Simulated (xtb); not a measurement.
Geometry relaxation, with input and output: AlHOF (part 1 of 4)

AlHOF, multiplicity 2, computed with GFN1-xTB (xtb 6.7.1 later snapshot).

The geometry comes from this level: GFN2-xTB.

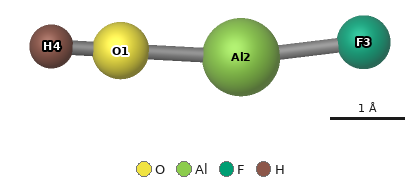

*The structure as given in the input (ball-and-stick view, seen on its broad side; atoms are numbered from 1 in the order of the input). Sticks mark near contacts.*

Bond lengths as drawn: Al–F 1.69 Å, Al–O 1.65 Å and H–O 0.95 Å.

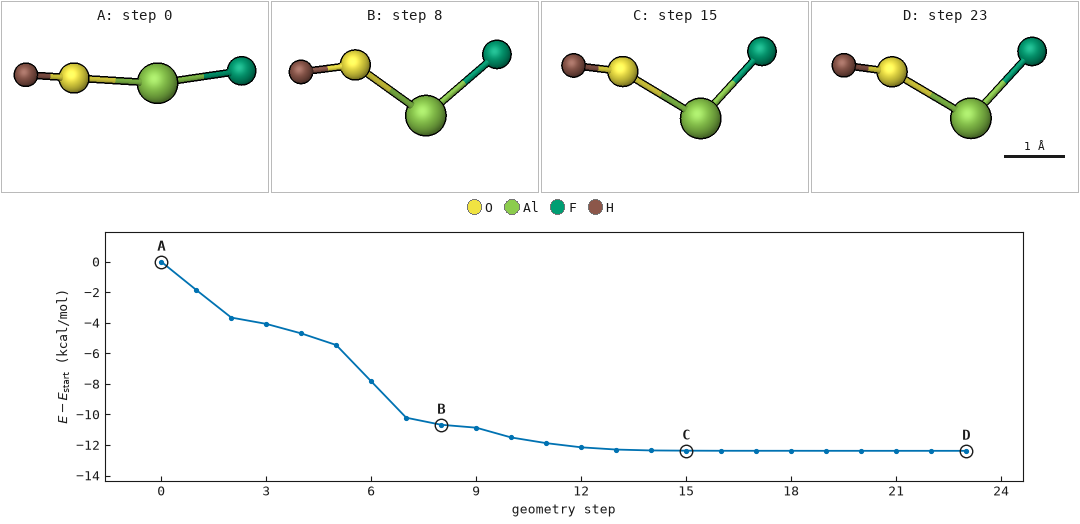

*Frames of the relaxation (ball-and-stick view, seen at a tilt) above the curves, on which the letters mark them (steps are counted from 0).*

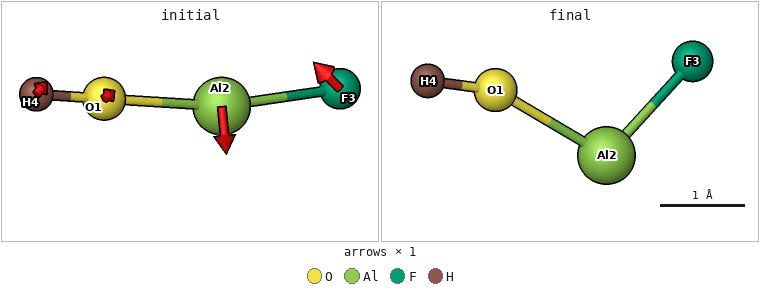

*Before (left) and after (right) the relaxation, at one scale (ball-and-stick view, seen at a tilt). The red arrows give the displacements, at true length.*

The energy falls by 12.4 kcal/mol in 23 geometry steps. The largest move after the best rigid fit is that of Al2, 0.60 Å. By element the largest moves are Al 0.60 Å, F 0.50 Å, H 0.23 Å, O 0.20 Å. Distances before and after: O1–Al2 1.654 → 1.716 Å, Al2–F3 1.689 → 1.699 Å, O1–H4 0.949 → 0.955 Å. Among the angles that change: O1–Al2–F3 169.8° → 110.8°, Al2–O1–H4 179.6° → 159.3°. (Atoms are counted from 1 in the order of the input.)

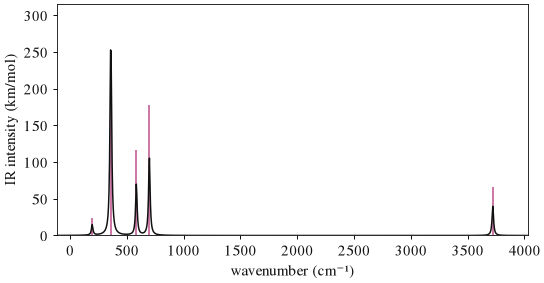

*Harmonic infrared spectrum, unscaled: sticks (degenerate modes added up, dark ones marked on the axis) with a Lorentzian envelope of 16 cm⁻¹ full width, scaled to the tallest stick.*

6 modes from 196 to 3722 cm⁻¹, none imaginary. The strongest line is at 362 cm⁻¹ (253 km/mol). All modes, in cm⁻¹ (km/mol): 196 (24), 358 (228), 362 (253), 585 (117), 699 (177), 3722 (67).

The input and output of the run follow.

### Input file (start.xyz)
```
4

O     -0.50627     0.69943    -0.52032
Al     0.22422    -0.46013     0.40533
F      1.20628    -1.60063     1.17217
H     -0.92423     1.36133    -1.05717
```

Launched with:
```bash
xtb start.xyz --uhf 1 --gfn 1 --ohess vtight -P 1 > xtb.out
```

### Output
```
* xtb version 6.7.1
   ID    Z sym.   atoms
    1    8 O      1
    2   13 Al     2
    3    9 F      3
    4    1 H      4

           -------------------------------------------------
          |                Calculation Setup                |
           -------------------------------------------------

          program call               : xtb start.xyz --uhf 1 --gfn 1 --ohess vtight -P 1
          coordinate file            : start.xyz
          omp threads                :                     1

           -------------------------------------------------
          |                 G F N 1 - x T B                 |
           -------------------------------------------------

      * Hamiltonian:
        H0-scaling (s, p, d)           1.850000    2.250000    2.000000
        zeta-weighting                 0.000000
      * Dispersion:
        s8                             2.400000
        a1                             0.630000
        a2                             5.000000
        s9                             0.000000
      * Repulsion:
        kExp                           1.500000
        rExp                           1.000000
      * Coulomb:
        alpha                          2.000000
        third order                    atomic
        anisotropic                    false
      * Halogen bond correction:
        rad-scale                      1.300000
        damping                        0.440000

          ...................................................
          :                      SETUP                      :
          :.................................................:
          :  # basis functions                  20          :
          :  # atomic orbitals                  19          :
          :  # shells                            9          :
          :  # electrons                        17          :
          :  # halogen bonds                     0          :
          :  max. iterations                   250          :
          :  Hamiltonian                  GFN1-xTB          :
          :  restarted?                      false          :
          :  GBSA solvation                  false          :
          :  PC potential                    false          :
          :  electronic temp.          300.0000000     K    :
          :  accuracy                    1.0000000          :
          :  -> integral cutoff          0.2500000E+02      :
          :  -> integral neglect         0.1000000E-07      :
          :  -> SCF convergence          0.1000000E-05 Eh   :
          :  -> wf. convergence          0.2000000E-04 e    :
          :  Broyden damping             0.4000000          :
          :  net charge                          0          :
          :  unpaired electrons                  1          :
          ...................................................

 iter      E             dE          RMSdq      gap      omega  full diag
   1    -11.7795819 -0.117796E+02  0.525E+00    7.33       0.0  T
   2    -11.7798160 -0.234174E-03  0.314E+00    7.09       1.0  T
   3    -11.7798563 -0.402771E-04  0.870E-02    6.87       1.0  T
   4    -11.7798652 -0.887991E-05  0.204E-02    6.92       2.5  T
   5    -11.7798661 -0.920366E-06  0.220E-03    6.94      22.7  T
   6    -11.7798661 -0.972978E-08  0.106E-04    6.94     471.3  T
   7    -11.7798661 -0.118341E-10  0.380E-05    6.94    1317.2  T

   *** convergence criteria satisfied after 7 iterations ***

         #    Occupation            Energy/Eh            Energy/eV
      -------------------------------------------------------------
         1        2.0000           -0.8070582             -21.9612
       ...           ...                  ...                  ...
         3        2.0000           -0.6086850             -16.5632
         4        2.0000           -0.5249755             -14.2853
         5        2.0000           -0.5241947             -14.2641
         6        2.0000           -0.5207993             -14.1717
         7        2.0000           -0.5086101             -13.8400
         8        2.0000           -0.5084377             -13.8353
         9        1.0000           -0.3705981             -10.0845 (HOMO)
        10                         -0.1156889              -3.1481 (LUMO)
        11                         -0.0832705              -2.2659
        12                         -0.0828194              -2.2536
        13                         -0.0625811              -1.7029
        14                         -0.0583923              -1.5889
       ...                                ...                  ...
        19                          0.9296505              25.2971
      -------------------------------------------------------------
                  HL-Gap            0.2549092 Eh            6.9364 eV
             Fermi-level           -0.3413307 Eh           -9.2881 eV

 SCC (total)                   0 d,  0 h,  0 min,  0.002 sec
 SCC setup                      ...        0 min,  0.000 sec (  2.160%)
 Dispersion                     ...        0 min,  0.000 sec (  0.899%)
 classical contributions        ...        0 min,  0.000 sec (  0.189%)
 integral evaluation            ...        0 min,  0.000 sec ( 24.488%)
 iterations                     ...        0 min,  0.001 sec ( 37.496%)
 molecular gradient             ...        0 min,  0.000 sec ( 29.714%)
 printout                       ...        0 min,  0.000 sec (  4.615%)

         :::::::::::::::::::::::::::::::::::::::::::::::::::::
         ::                     SUMMARY                     ::
         :::::::::::::::::::::::::::::::::::::::::::::::::::::
         :: total energy             -11.739718523157 Eh    ::
         :: gradient norm              0.044959341811 Eh/a0 ::
         :: HOMO-LUMO gap              6.936432882085 eV    ::
         ::.................................................::
         :: SCC energy               -11.779866115552 Eh    ::
         :: -> electrostatic           0.069571932856 Eh    ::
         :: repulsion energy           0.040697348998 Eh    ::
         :: dispersion energy         -0.000549756603 Eh    ::
         :: halogen bond corr.         0.000000000000 Eh    ::
         :: add. restraining           0.000000000000 Eh    ::
         :: total charge               0.000000000000 e     ::
         :::::::::::::::::::::::::::::::::::::::::::::::::::::

      -----------------------------------------------------------
     |                   =====================                   |
     |                        A N C O P T                        |
     |                   =====================                   |
     |               Approximate Normal Coordinate               |
     |                Rational Function Optimizer                |
      -----------------------------------------------------------

          ...................................................
          :                      SETUP                      :
          :.................................................:
          :   optimization level         verytight          :
          :   max. optcycles                   200          :
          :   ANC micro-cycles                  20          :
          :   degrees of freedom                 6          :
          :.................................................:
          :   RF solver                   davidson          :
          :   write xtbopt.log                true          :
          :   linear?                        false          :
          :   energy convergence         0.1000000E-06 Eh   :
          :   grad. convergence          0.2000000E-03 Eh/α :
          :   maximum RF displ.          1.0000000          :
          :   Hlow (freq-cutoff)         0.1000000E-01      :
          :   Hmax (freq-cutoff)         5.0000000          :
          :   S6 in model hess.         20.0000000          :
          ...................................................

generating ANC from exact Hessian ...
Using Lindh-Hessian (1995)
 Shifting diagonal of input Hessian by    1.0067128459351472E-002
 Lowest  eigenvalues of input Hessian
    0.010000    0.000000    0.000000    0.000000    0.000000    0.000000
    0.000000    0.163240    0.386919    0.452822    1.233167    2.183110
 Highest eigenvalues
    0.000000    0.163240    0.386919    0.452822    1.233167    2.183110

........................................................................
.............................. CYCLE    1 ..............................
........................................................................

 iter      E             dE          RMSdq      gap      omega  full diag
   1    -11.7798661 -0.117799E+02  0.375E-08    6.94       0.0  T
   2    -11.7798661 -0.532907E-14  0.106E-08    6.94  100000.0  T
   3    -11.7798661  0.177636E-14  0.476E-09    6.94  100000.0  T
     SCC iter.                  ...        0 min,  0.000 sec
     gradient                   ...        0 min,  0.000 sec
 * total energy  :   -11.7397185 Eh     change       -0.2309264E-12 Eh
   gradient norm :     0.0449593 Eh/α   predicted     0.0000000E+00 (-100.00%)
   displ. norm   :     0.0957975 α      lambda       -0.3603442E-02
   maximum displ.:     0.0828176 α      in ANC's #3, #4, #2, ...

........................................................................
.............................. CYCLE    2 ..............................
........................................................................

 iter      E             dE          RMSdq      gap      omega  full diag
   1    -11.7777966 -0.117778E+02  0.947E-02    7.12       0.0  T
   2    -11.7778133 -0.167734E-04  0.434E-02    7.16       1.2  T
   3    -11.7778134 -0.110029E-06  0.207E-02    7.16       2.4  T
   4    -11.7778135 -0.275362E-07  0.688E-04    7.16      72.7  T
   5    -11.7778135 -0.531474E-09  0.201E-04    7.16     248.8  T
   6    -11.7778135 -0.101496E-09  0.292E-06    7.16   17097.3  T
   7    -11.7778135 -0.621725E-13  0.258E-07    7.16  100000.0  T
     SCC iter.                  ...        0 min,  0.000 sec
     gradient                   ...        0 min,  0.000 sec
 * total energy  :   -11.7426617 Eh     change       -0.2943145E-02 Eh
   gradient norm :     0.0297322 Eh/α   predicted    -0.1818258E-02 ( -38.22%)
   displ. norm   :     0.2014614 α      lambda       -0.4733904E-02
   maximum displ.:     0.1440676 α      in ANC's #3, #2, #4, ...

........................................................................
.............................. CYCLE    3 ..............................
........................................................................

 iter      E             dE          RMSdq      gap      omega  full diag
   1    -11.7743699 -0.117744E+02  0.175E-01    7.55       0.0  T
   2    -11.7744260 -0.560943E-04  0.771E-02    7.61       1.0  T
   3    -11.7744266 -0.521518E-06  0.384E-02    7.60       1.3  T
   4    -11.7744267 -0.157755E-06  0.745E-04    7.61      67.1  T
   5    -11.7744267 -0.177483E-08  0.284E-04    7.61     175.8  T
   6    -11.7744267 -0.116961E-09  0.169E-05    7.60    2963.5  T
   7    -11.7744267 -0.162537E-11  0.494E-07    7.60  100000.0  T
     SCC iter.                  ...        0 min,  0.000 sec
     gradient                   ...        0 min,  0.000 sec
 * total energy  :   -11.7455426 Eh     change       -0.2880940E-02 Eh
   gradient norm :     0.0104647 Eh/α   predicted    -0.2463018E-02 ( -14.51%)
   displ. norm   :     0.1089837 α      lambda       -0.8522705E-03
   maximum displ.:     0.0896957 α      in ANC's #2, #3, #1, ...

........................................................................
.............................. CYCLE    4 ..............................
........................................................................

 iter      E             dE          RMSdq      gap      omega  full diag
   1    -11.7738191 -0.117738E+02  0.489E-02    7.76       0.0  T
   2    -11.7738225 -0.338153E-05  0.206E-02    7.78       2.4  T
   3    -11.7738225 -0.373521E-07  0.108E-02    7.77       4.6  T
   4    -11.7738225 -0.288380E-07  0.102E-03    7.77      49.1  T
   5    -11.7738225 -0.561213E-08  0.114E-04    7.77     438.9  T
   6    -11.7738225 -0.164171E-10  0.112E-06    7.77   44671.9  T
     SCC iter.                  ...        0 min,  0.000 sec
     gradient                   ...        0 min,  0.000 sec
 * total energy  :   -11.7462020 Eh     change       -0.6593869E-03 Eh
   gradient norm :     0.0127948 Eh/α   predicted    -0.4311996E-03 ( -34.61%)
   displ. norm   :     0.2160113 α      lambda       -0.1481900E-02
   maximum displ.:     0.1984548 α      in ANC's #2, #1, #4, ...

........................................................................
.............................. CYCLE    5 ..............................
........................................................................

 iter      E             dE          RMSdq      gap      omega  full diag
   1    -11.7737005 -0.117737E+02  0.577E-02    8.02       0.0  T
   2    -11.7737020 -0.149818E-05  0.266E-02    8.02       1.9  T
   3    -11.7737019  0.680619E-07  0.164E-02    8.02       3.0  T
   4    -11.7737023 -0.381210E-06  0.944E-04    8.02      52.9  T
   5    -11.7737023 -0.883514E-09  0.293E-04    8.02     170.7  T
   6    -11.7737023 -0.119103E-09  0.119E-06    8.02   42161.1  T
   7    -11.7737023  0.124345E-13  0.548E-07    8.02   91233.4  T
     SCC iter.                  ...        0 min,  0.000 sec
     gradient                   ...        0 min,  0.000 sec
 * total energy  :   -11.7471956 Eh     change       -0.9935850E-03 Eh
   gradient norm :     0.0235914 Eh/α   predicted    -0.7755228E-03 ( -21.95%)
   displ. norm   :     0.1746209 α      lambda       -0.1436266E-02
   maximum displ.:     0.1650089 α      in ANC's #2, #3, #4, ...

........................................................................
.............................. CYCLE    6 ..............................
........................................................................

 iter      E             dE          RMSdq      gap      omega  full diag
   1    -11.7751371 -0.117751E+02  0.589E-02    8.13       0.0  T
   2    -11.7751507 -0.136548E-04  0.232E-02    8.10       2.2  T
   3    -11.7751515 -0.746442E-06  0.142E-02    8.10       3.5  T
   4    -11.7751515 -0.761658E-08  0.300E-03    8.10      16.7  T
   5    -11.7751515 -0.482064E-07  0.439E-04    8.10     113.9  T
   6    -11.7751515 -0.232987E-09  0.875E-06    8.10    5717.4  T
   7    -11.7751515 -0.548894E-12  0.339E-07    8.10  100000.0  T
     SCC iter.                  ...        0 min,  0.000 sec
     gradient                   ...        0 min,  0.000 sec
 * total energy  :   -11.7484092 Eh     change       -0.1213650E-02 Eh
   gradient norm :     0.0295560 Eh/α   predicted    -0.7400297E-03 ( -39.02%)
   displ. norm   :     0.4285844 α      lambda       -0.5160296E-02
   maximum displ.:     0.3699915 α      in ANC's #2, #3, #4, ...
```

Timing: the xtb run behind this (4 atoms in its input) took 0.08 s on one thread of Arm Neoverse V2. The host was shared, so the time is rough.
